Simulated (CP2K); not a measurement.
**B3LYP/6-31G(d) (spherical functions) run of AlClF2 (SMILES [F][Al]([F])[Cl])**

Aim: the energy change on altering one bond length of AlClF2 at B3LYP/6-31G* (spherical functions), from 2 runs. 

The calculation is run with CP2K 2026.2.

**1. The molecule**

AlClF2 has 4 atoms, charge 0, and is taken as a singlet. SMILES: `[F][Al]([F])[Cl]`. The shape is that of a PBE0-D4/def2-TZVP optimisation.

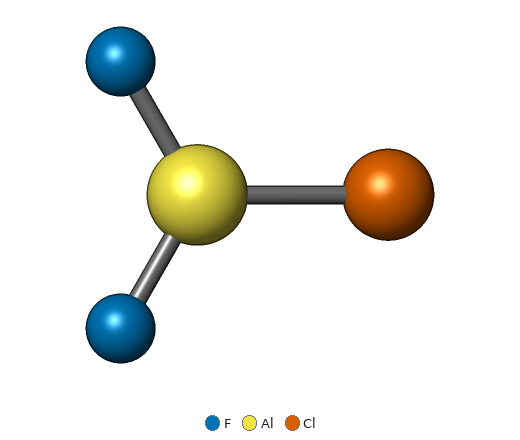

The structure, seen from a chosen angle (fluorine blue, aluminium yellow, chlorine orange).

**2. A single-point energy at B3LYP/6-31G(d) (spherical functions)**

File molecule.xyz:

```xyz
4

F      0.997200     0.721760     1.149640
Al     0.069280    -0.050750     0.053570
F      0.273490    -1.653820    -0.164660
Cl    -1.339980     0.982810    -1.038560
```

File gas.inp:

```
&GLOBAL
   PROJECT_NAME gas
   RUN_TYPE ENERGY
   PRINT_LEVEL MEDIUM
&END GLOBAL

&FORCE_EVAL
   METHOD QS
   &DFT
      BASIS_SET_FILE_NAME ./6_31gs.basis
      POTENTIAL_FILE_NAME POTENTIAL
      &QS
         METHOD GAPW
         EPS_DEFAULT 1.0E-10
      &END QS
      &MGRID
         CUTOFF 280
         REL_CUTOFF 50
         NGRIDS 4
      &END MGRID
      &POISSON
         PERIODIC NONE
         POISSON_SOLVER MULTIPOLE
      &END POISSON
      &SCF
         SCF_GUESS ATOMIC
         EPS_SCF 1.0E-07
         MAX_SCF 80
         ADDED_MOS 10
         &DIAGONALIZATION
            ALGORITHM STANDARD
         &END DIAGONALIZATION
         &MIXING
            METHOD DIRECT_P_MIXING
            ALPHA 0.4
         &END MIXING
      &END SCF
      &XC
         &XC_FUNCTIONAL
            &HYB_GGA_XC_B3LYP
            &END HYB_GGA_XC_B3LYP
         &END XC_FUNCTIONAL
         &HF
            FRACTION 0.2
            &SCREENING
               EPS_SCHWARZ 1.0E-10
            &END SCREENING
            &MEMORY
               MAX_MEMORY 1050
            &END MEMORY
         &END HF
      &END XC
      &PRINT
         &MOMENTS
            PERIODIC F
            REFERENCE COM
            MAX_MOMENT 1
         &END MOMENTS
         &MO ON
            ENERGIES T
            OCCUPATION_NUMBERS T
            NDIGITS 6
            &EACH
               QS_SCF 0
            &END EACH
            ADD_LAST NUMERIC
         &END MO
         &LOWDIN ON
         &END LOWDIN
         &HIRSHFELD OFF
         &END HIRSHFELD
      &END PRINT
   &END DFT
   &SUBSYS
      &CELL
         ABC 9.3 9.6 9.2
         PERIODIC NONE
      &END CELL
      &TOPOLOGY
         COORD_FILE_NAME molecule.xyz
         COORD_FILE_FORMAT XYZ
         &CENTER_COORDINATES
         &END CENTER_COORDINATES
      &END TOPOLOGY
      &KIND F
         BASIS_SET 6-31Gs
         POTENTIAL ALL
         LEBEDEV_GRID 194
         RADIAL_GRID 100
      &END KIND
      &KIND Al
         BASIS_SET 6-31Gs
         POTENTIAL ALL
         LEBEDEV_GRID 194
         RADIAL_GRID 100
      &END KIND
      &KIND Cl
         BASIS_SET 6-31Gs
         POTENTIAL ALL
         LEBEDEV_GRID 194
         RADIAL_GRID 100
      &END KIND
   &END SUBSYS
&END FORCE_EVAL
```

Started as:

```console
$ OMP_NUM_THREADS=1 cp2k.psmp -i gas.inp > gas.out 2>&1
```

The log of the run, cut to the lines that bear on the results:

```text
CP2K| version string:                                       CP2K version 2026.2
[...]
 GLOBAL| Method name                                                        CP2K
[...]
 GLOBAL| Run type                                                         ENERGY
[...]
 DFT| Spin restricted Kohn-Sham (RKS) calculation                            RKS
 DFT| Multiplicity                                                             1
[...]
 DFT| Charge                                                                   0
[...]
 FUNCTIONAL| HYB_GGA_XC_B3LYP:
[...]
 QS| Method:                                                                GAPW
[...]
 QS| Density cutoff [a.u.]:                                                140.0
[...]
 QS| Relative density cutoff [a.u.]:                                        25.0
[...]
                             - Atoms:                                          4
[...]
                             - Spherical basis functions:                     64
[...]
 Number of electrons:                                                         48
[...]
     1 P_Mix/Diag. 0.40E+00    4.7     0.71464215      -902.6310267946 -9.03E+02
[...]
    15 DIIS/Diag.  0.21E-07    1.3     0.00000001      -902.5186881415  0.00E+00
  *** SCF run converged in    15 steps ***
[...]
  Overlap energy of the core charge distribution:               0.00000006421473
  Self energy of the core charge distribution:               -513.91147201027320
  Core Hamiltonian energy:                                   -407.67820516144263
  Hartree energy:                                              73.09881654716888
  Exchange-correlation energy:                                -12.59938681650525
  Hartree-Fock Exchange energy:                               -13.20915148565335
[...]
                     Mulliken Population Analysis
 #  Atom  Element  Kind  Atomic population                           Net charge
       1     F        1          9.440346                             -0.440346
       2     Al       2         11.906971                              1.093029
       3     F        1          9.439909                             -0.439909
       4     Cl       3         17.212774                             -0.212774
 # Total charge                             48.000000                  0.000000
[...]
  Dipole moment [Debye]
    X= -0.3843727E-01 Y=  0.3776040E-01 Z= -0.3315433E-01  Total=      0.0632652
 ENERGY| Total FORCE_EVAL ( QS ) energy [hartree]           -902.518688141531811
[...]
```

It took 23 s on 1 thread of Arm Neoverse V1, shared host; peak memory 0.5 GiB.

**3. The distorted shape, same level**

File job.inp:

```
&GLOBAL
  PROJECT_NAME job
  RUN_TYPE ENERGY
  PRINT_LEVEL MEDIUM
&END GLOBAL

&FORCE_EVAL
  METHOD QS
  &DFT
    BASIS_SET_FILE_NAME ./6_31gs.basis
    POTENTIAL_FILE_NAME POTENTIAL
    &QS
      METHOD GAPW
      EPS_DEFAULT 1.0E-10
    &END QS
    &MGRID
      CUTOFF 280
      REL_CUTOFF 50
      NGRIDS 4
    &END MGRID
    &POISSON
      PERIODIC NONE
      POISSON_SOLVER MULTIPOLE
    &END POISSON
    &SCF
      SCF_GUESS ATOMIC
      EPS_SCF 1.0E-07
      MAX_SCF 80
      ADDED_MOS 3
      &DIAGONALIZATION
        ALGORITHM STANDARD
      &END DIAGONALIZATION
      &MIXING
        METHOD DIRECT_P_MIXING
        ALPHA 0.4
      &END MIXING
    &END SCF
    &XC
      &XC_FUNCTIONAL
        &HYB_GGA_XC_B3LYP
        &END HYB_GGA_XC_B3LYP
      &END XC_FUNCTIONAL
      &HF
        FRACTION 0.2
        &SCREENING
          EPS_SCHWARZ 1.0E-10
        &END SCREENING
        &MEMORY
          MAX_MEMORY 1050
        &END MEMORY
      &END HF
    &END XC
    &PRINT
      &MOMENTS
        PERIODIC F
        REFERENCE COM
        MAX_MOMENT 1
      &END MOMENTS
      &MO ON
        ENERGIES T
        OCCUPATION_NUMBERS T
        NDIGITS 6
        &EACH
          QS_SCF 0
        &END EACH
        ADD_LAST NUMERIC
      &END MO
      &LOWDIN ON
      &END LOWDIN
      &HIRSHFELD OFF
      &END HIRSHFELD
    &END PRINT
  &END DFT
  &SUBSYS
    &CELL
      ABC 9.5 9.6 9.4
      PERIODIC NONE
    &END CELL
    &COORD
      SCALED T
      F    0.63033505   0.62220208   0.62513878
      Al   0.51800811   0.52966198   0.49104527
      F    0.53950389   0.36267552   0.46782931
      Cl   0.36966495   0.63732448   0.37486122
    &END COORD
    &KIND F
      BASIS_SET 6-31Gs
      POTENTIAL ALL
      LEBEDEV_GRID 194
      RADIAL_GRID 100
    &END KIND
    &KIND Al
      BASIS_SET 6-31Gs
      POTENTIAL ALL
      LEBEDEV_GRID 194
      RADIAL_GRID 100
    &END KIND
    &KIND Cl
      BASIS_SET 6-31Gs
      POTENTIAL ALL
      LEBEDEV_GRID 194
      RADIAL_GRID 100
    &END KIND
  &END SUBSYS
&END FORCE_EVAL
```

Started as:

```console
$ OMP_NUM_THREADS=1 cp2k.psmp -i job.inp -o job.out
```

The log of the run, cut to the lines that bear on the results:

```text
CP2K| version string:                                       CP2K version 2026.2
[...]
 GLOBAL| Method name                                                        CP2K
[...]
 GLOBAL| Run type                                                         ENERGY
[...]
 DFT| Spin restricted Kohn-Sham (RKS) calculation                            RKS
 DFT| Multiplicity                                                             1
[...]
 DFT| Charge                                                                   0
[...]
 FUNCTIONAL| HYB_GGA_XC_B3LYP:
[...]
 QS| Method:                                                                GAPW
[...]
 QS| Density cutoff [a.u.]:                                                140.0
[...]
 QS| Relative density cutoff [a.u.]:                                        25.0
[...]
                             - Atoms:                                          4
[...]
                             - Spherical basis functions:                     64
[...]
 Number of electrons:                                                         48
[...]
     1 P_Mix/Diag. 0.40E+00    4.6     0.69337893      -902.5045449523 -9.03E+02
[...]
    15 DIIS/Diag.  0.11E-06    1.3     0.00000005      -902.4960764574 -4.55E-13
  *** SCF run converged in    15 steps ***
[...]
  Overlap energy of the core charge distribution:               0.00000003664658
  Self energy of the core charge distribution:               -513.91147201027320
  Core Hamiltonian energy:                                   -407.89429752683975
  Hartree energy:                                              73.32840663990262
  Exchange-correlation energy:                                -12.57406402793393
  Hartree-Fock Exchange energy:                               -13.19299025339143
[...]
                     Mulliken Population Analysis
 #  Atom  Element  Kind  Atomic population                           Net charge
       1     F        1          9.436042                             -0.436042
       2     Al       2         11.941419                              1.058581
       3     F        1          9.432630                             -0.432630
       4     Cl       3         17.189910                             -0.189910
 # Total charge                             48.000000                 -0.000000
[...]
 ENERGY| Total FORCE_EVAL ( QS ) energy [hartree]           -902.496076457414802
[...]
```

It took 23 s on 1 thread of Arm Neoverse V1, shared host; peak memory 0.5 GiB.

**4. Results**

Level: B3LYP/6-31G* (spherical functions).

| quantity | value |
| --- | --- |
| first shape: total energy | -902.51869 Eh |
| first shape: dipole moment | 0.06 D |
| first shape: HOMO energy | -9.47 eV |
| first shape: LUMO energy | -1.55 eV |
| first shape: HOMO–LUMO gap | 7.92 eV |
| distorted shape: total energy | -902.49608 Eh |
| distorted shape: dipole moment | 0.91 D |
| distorted shape: HOMO energy | -9.63 eV |
| distorted shape: LUMO energy | -2.06 eV |
| distorted shape: HOMO–LUMO gap | 7.57 eV |
| energy change with the F1–Al2 bond stretched from 1.631 to 1.875 Å | 0.615 eV |

In words: With the F1–Al2 bond stretched from 1.631 to 1.875 Å the energy rises by 0.62 eV (59.4 kJ/mol). The first shape isn't relaxed at this level, so the change isn't measured from a minimum.
